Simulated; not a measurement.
# Pt on the Si site in SiC: how the atoms around it move

Pt on the Si site in SiC, a crystal with space group F4̄3m: neutral, in a supercell of 54 atoms whose total spin moment was set to 2 μB. The atoms were relaxed with r²SCAN.

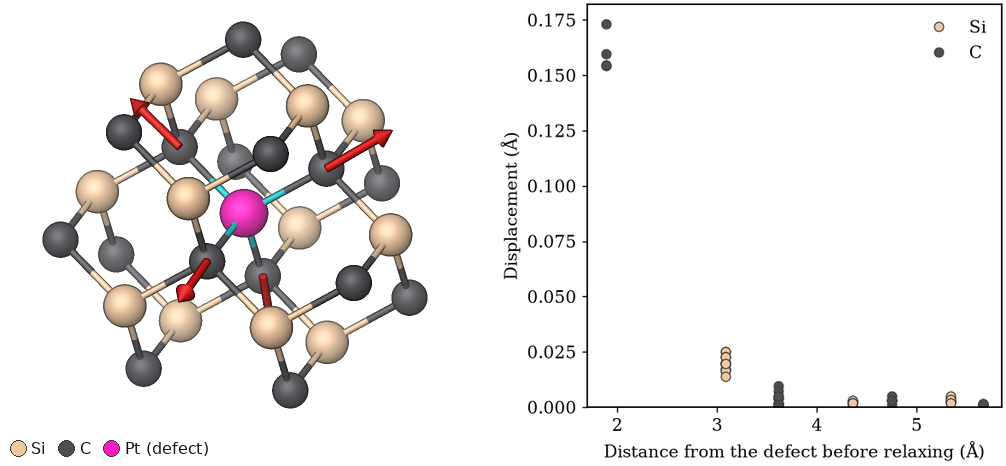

Left: the surroundings of the defect before relaxing, with arrows 9 times as long as the displacements. Right: how far each other atom moves.

The nearest neighbours of the Pt atom are four C. Their distance from it grows from 1.89 to 2.05 Å on average. The largest displacement of another atom is 0.17 Å; beyond 4.6 Å, half the shortest distance between a defect and its periodic image, no atom moves by more than 0.01 Å.

Cost of the run (relaxation of atoms, r2SCAN, spin-polarised, Si26PtC27, 54 atoms, k-mesh 2×2×2, cutoff 500 eV): 8.9 min of wall time on 4 threads of Arm Neoverse V2, shared host.
